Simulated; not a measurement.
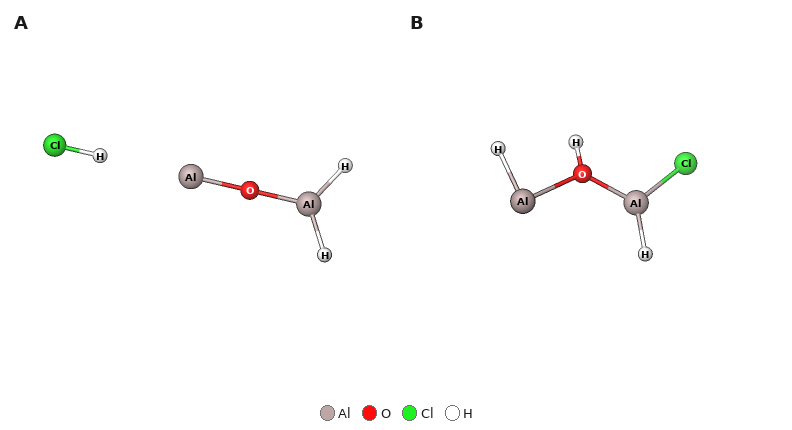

2 stationary structures of one formula. Geometries: PBE0-D4/def2-TZVP. Electronic energies: RHF-CCSD(T) (frozen core)/def2-TZVPP, without zero-point energy. No frequency run is at hand to confirm each as a minimum. Each is one conformer, not always the lowest.

### Rank them by energy, lowest first.

A is lowest; B lies 4.2 kcal/mol above it (Cs).

Give E(B) − E(A) in kcal/mol at these levels too: r2SCAN-D4/def2-TZVPP; PBE-D4/def2-TZVPP; ωB97M-V/def2-TZVPP; PBE0-D4/def2-TZVPP; PBE0-D4/def2-TZVP; RHF-CCSD(T) (frozen core)/def2-TZVPP; B3LYP-D4/def2-TZVPP.

```
                               level  E(B) − E(A) (kcal/mol)
                r2SCAN-D4/def2-TZVPP                    +2.7
                   PBE-D4/def2-TZVPP                    +4.3
                  ωB97M-V/def2-TZVPP                    +3.8
                  PBE0-D4/def2-TZVPP                    +2.8
                   PBE0-D4/def2-TZVP                    +3.1
RHF-CCSD(T) (frozen core)/def2-TZVPP                    +4.2
                 B3LYP-D4/def2-TZVPP                    +6.3
```

Timing: 14 timed runs behind this (inputs of 7 atoms) took 1.7 s to 2.1 min of wall time each (median 3.8 s), on 2 threads of Arm Neoverse V2. The hosts were shared with other jobs. The program was a development build.
